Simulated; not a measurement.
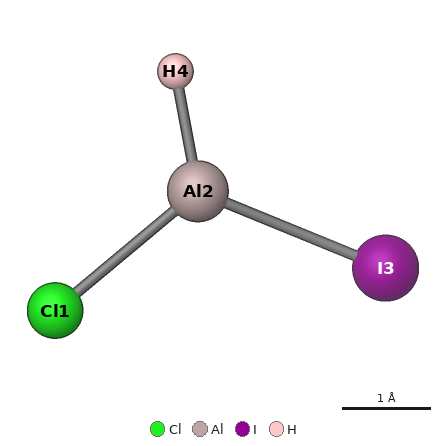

Simulated data, not a measurement (program: the program).

Orthographic view. Distant atoms are faded towards the background colour. Geometry: atoms displaced at random (about 0.09 Å) from a stationary point of PBE0-D4.

Give the geometry as a Z-matrix, atoms in numerical order, with these reference atoms: 2 to 1; 3 to 2, 1; 4 to 2, 1, 3.

```
Cl 
Al   1   2.118
I    2   2.356   1   117.6
H    2   1.389   1   119.3   3   166.4
```

Time and hardware: the PBE-D4/def2-TZVPP run behind this (4 atoms in its input) needed 3.2 s on 2 threads (processor not recorded). The program was a development build.
